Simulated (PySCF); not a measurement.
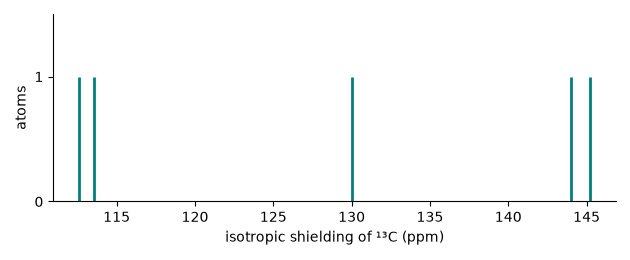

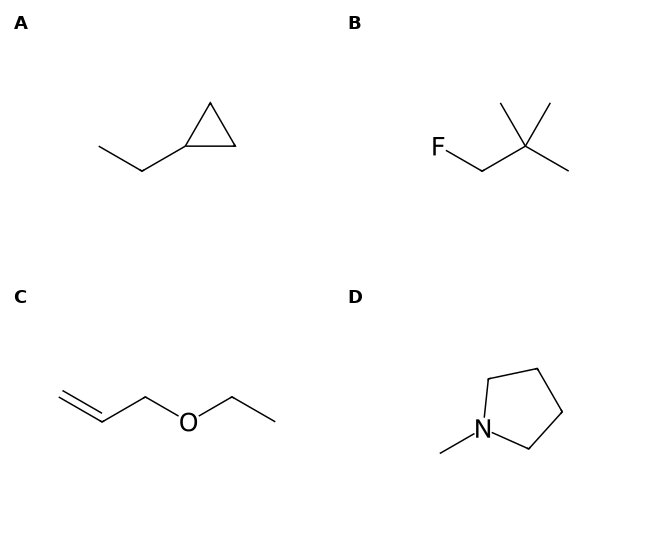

The sticks are computed shieldings of one of the molecules, for one fixed geometry (PBE0-D3(BJ)/def2-TZVP) without averaging over rotations. Low shielding means a high chemical shift. Method: GIAO WP04/pcSseg-2 NMR shielding, non-relativistic, IEF-PCM chloroform (PySCF 2.14.0).

Question: Match the spectrum to a structure.

Answer: D, `CN1CCCC1`. Its 5 C atoms give lines at 112.6, 113.5, 130.0, 144.0, 145.2 ppm.

Time and hardware: 4 timed runs behind this (WP04/pcSseg-2 NMR shielding) took 45 to 67 s of wall time each, on one thread of various AMD EPYC, Arm Neoverse and Intel Xeon processors. Shared hosts.
